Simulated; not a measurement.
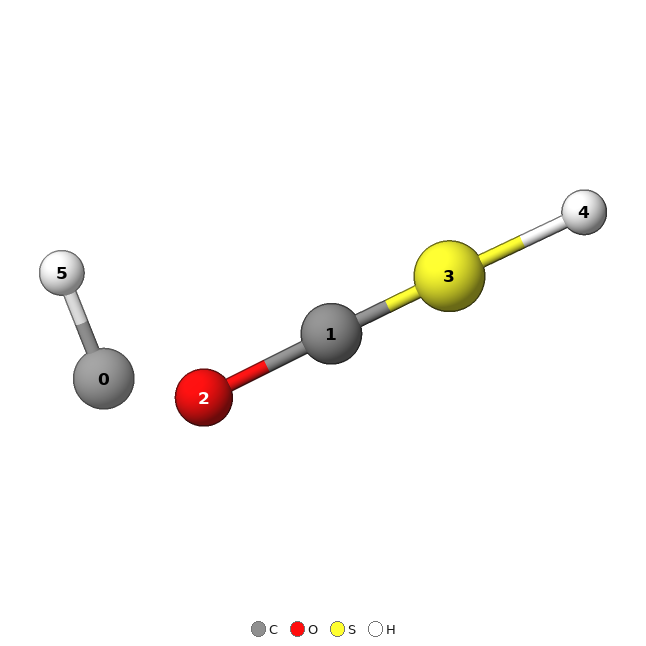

The picture shows the input geometry. Atoms are numbered from 0, in the order of the input.

Input:

```yaml
crystal:
  periodic: [false, false, false]
  atoms:
    - {symbol: C, position_ang: [-1.734684, -0.971833, -0.379786]}
    - {symbol: C, position_ang: [0.596542, -0.116268, 0.188666]}
    - {symbol: O, position_ang: [-0.343369, -0.917749, 0.586429]}
    - {symbol: S, position_ang: [1.493407, 0.614482, -0.122629]}
    - {symbol: H, position_ang: [2.520413, 1.432291, -0.477661]}
    - {symbol: H, position_ang: [-2.185296, -0.099175, 0.018982]}
basis:
  gaussian: {orbitals: def2-SVP}
hamiltonian: {xc: pbe, dispersion: d4}
relax: {f_tol: 0.03, max_steps: 250}
```

Command:

```sh
dft run in.yaml --threads 2 --pin off --events-out ev --progress --plain --max-ram 4352MiB
```

What the program printed (its end):

```
780 factors; their error is unknown
mean field -14969.11175854 eV, -550.1047106981 hartree, gradient 2.5e-5 eV, S^2 0.000000; 1 other end points of the search recorded, 0 dependent functions left out
the calculation of the forces begins
reference -14969.11178112 eV, -550.1047115279 hartree; 19, 19 occupied and 51, 51 virtual orbitals, 780 factors
Total energy: -14969.22864939 eV, -550.1090063573 hartree
Atom 0 at    -1.007398    -0.287094    -0.579332 Å, force     0.015465     0.016303     0.006099 eV/Å
Atom 1 at     0.179996    -0.361221     0.139266 Å, force    -0.001999    -0.024884    -0.029600 eV/Å
Atom 2 at    -0.208461    -1.396645     0.766503 Å, force    -0.011507     0.010009     0.012252 eV/Å
Atom 3 at     1.771737     0.359608     0.201651 Å, force    -0.004035     0.008068     0.003118 eV/Å
Atom 4 at     1.442397     1.373345    -0.649398 Å, force     0.002243     0.001603     0.000939 eV/Å
Atom 5 at    -1.831258     0.253755    -0.064690 Å, force    -0.000168    -0.011099     0.007192 eV/Å
Dipole moment:     0.206861     0.617314     0.001181 e Å
```

The run behind this (6 atoms in its input) took 33 s of wall time on 2 threads of Arm Neoverse V2. The host was shared, and the program was a development build.
